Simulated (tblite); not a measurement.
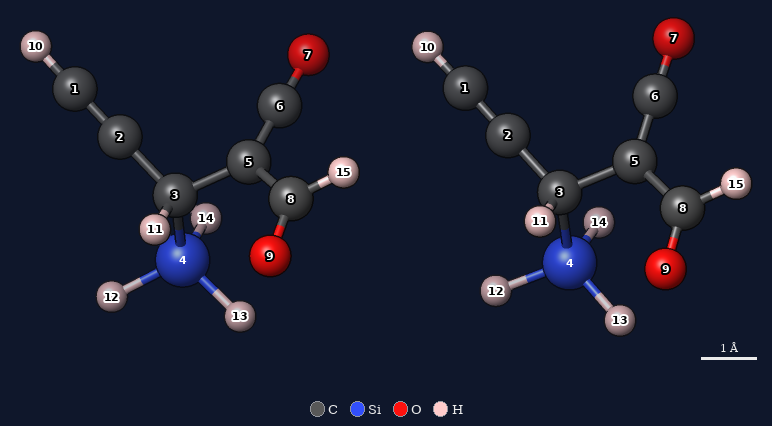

Two geometries of C$_{6}$H$_{6}$O$_{2}$Si, drawn at one scale. One is the start of a relaxation, the other its converged end. The picture is a ball-and-stick view, seen at a tilt.

The calculation used tblite, GFN2-xTB geometry optimisation, gas phase. 

> Which one is relaxed?

The right one is the relaxed one. Over 96 geometry steps the energy falls by 0.182 eV. The largest move after the best rigid fit is that of O7, 0.58 Å. By element the largest moves are O 0.58 Å, H 0.36 Å, C 0.31 Å, Si 0.13 Å. Some distances before and after: C3–Si4 1.887 → 1.930 Å, C2–C3 1.474 → 1.441 Å, Si4–H13 1.488 → 1.457 Å, Si4–H14 1.496 → 1.465 Å. Among the angles between lasting bonds that change: C6–C5–C8 116.2° → 122.1°, C3–Si4–H12 111.7° → 106.7°, H13–Si4–H14 106.5° → 111.1°. Groups turn about C3–C5 by about 20°.

Time and hardware: the GFN2-xTB geometry optimisation behind this (15 atoms in its input) took 0.57 s of wall time on one thread of Arm Neoverse V2, with a peak memory of 0.18 GiB. The host was shared with other jobs.
